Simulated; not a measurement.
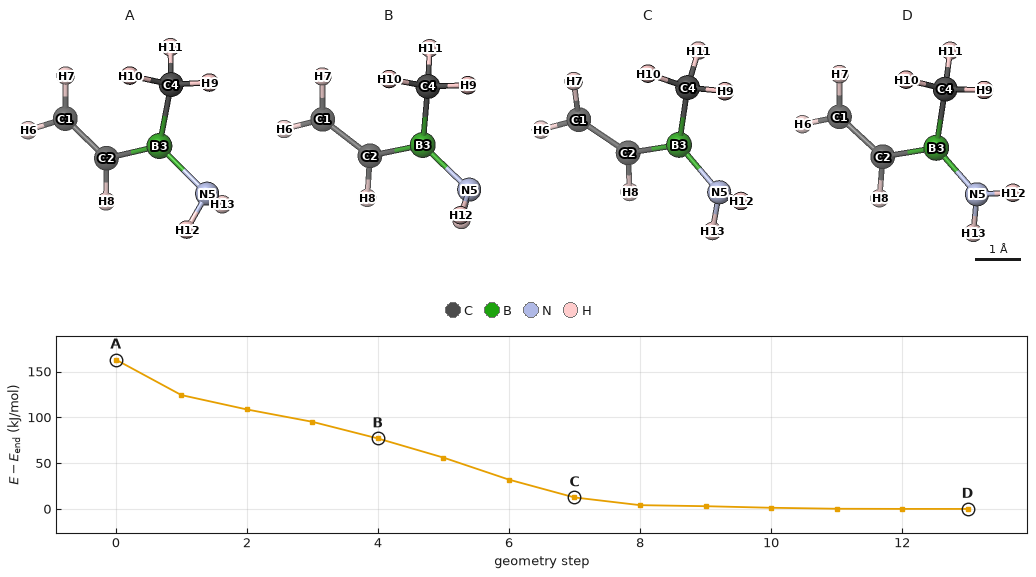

Frames of a relaxation of C₃H₈BN (coarse preliminary run), marked on the history of the run. Style: ball-and-stick. Shown at a tilt.

The start comes from a force field.

Level of theory: RKS PBE-D4/def2-SVP. Set-up: force threshold 0.03 eV/Å; at most 200 steps.

> Describe the path.

The largest move after the best rigid fit is that of H12, 1.40 Å. By element the largest moves are H 1.40 Å, N 0.22 Å, C 0.14 Å, B 0.06 Å. Among the contacts that change: B3–N5 1.550 → 1.410 Å, C4–H9 1.044 → 1.110 Å, N5–H13 1.079 → 1.021 Å, C1–H6 1.151 → 1.104 Å. Bond angles that change, for instance: B3–N5–H13 104.2° → 123.2°, B3–N5–H12 107.3° → 123.4°, C1–C2–H8 123.6° → 116.7°. The energy falls by 163.0 kJ/mol in 13 geometry steps. Largest force component: 4.2 eV/Å at the start, 0.028 eV/Å at the end. The run took 17 s on 4 threads of Arm Neoverse V1, on a shared host. From step 0 to 4: H atoms move most (0.58 Å), energy −86.1 kJ/mol. From step 4 to 7: H12 moves most (0.57 Å), energy −64.4 kJ/mol. From step 7 to 13: H12 moves most (0.42 Å), energy −12.6 kJ/mol.
